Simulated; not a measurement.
```
Sc Al N
1.0
     5.09151    0.00000    0.00000
    -2.54575    4.40938    0.00000
     0.00000    0.00000    5.13993
Sc Al N
1 4 1
Direct
  0.00000 0.00000 0.00000
  0.33333 0.66667 0.00000
  0.66803 0.83402 0.50000
  0.16598 0.83402 0.50000
  0.16598 0.33197 0.50000
  0.66667 0.33333 0.00000
```

Space group P-6m2; a structure generated by program, which may or may not match a known phase; spin-polarised.

Level of theory: DFT PBE, scalar-relativistic, plane waves, PAW.

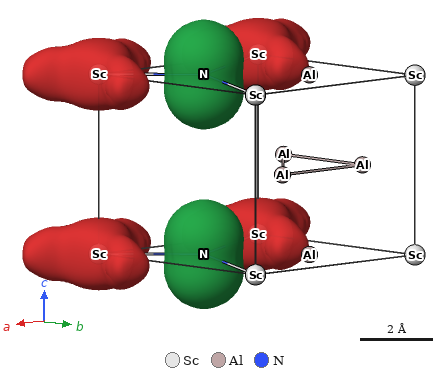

ScAl₄N. Isosurfaces of the spin density (up minus down) at +0.01 (green) and −0.01 e/Å³ (red), seen at an oblique angle. Sticks mark near contacts.

Question: Where is the spin, and how is it ordered?

Answer: The largest spin moments sit on N: +0.9 μB in one cell of 6 atoms, with smaller moments on other sites: Sc (up to −0.16 μB): parallel moments on the main sites in this solution. The cell of the calculation (6 atoms) carries 0.5 μB of net spin moment.

Cost: the run behind this (6 atoms in its input, 3 SCF iterations) needed 7.5 min (wall time) on one thread of AMD EPYC (Zen 3), with a peak memory of 0.76 GiB. The host was shared, so the time is rough. The program was a development build.
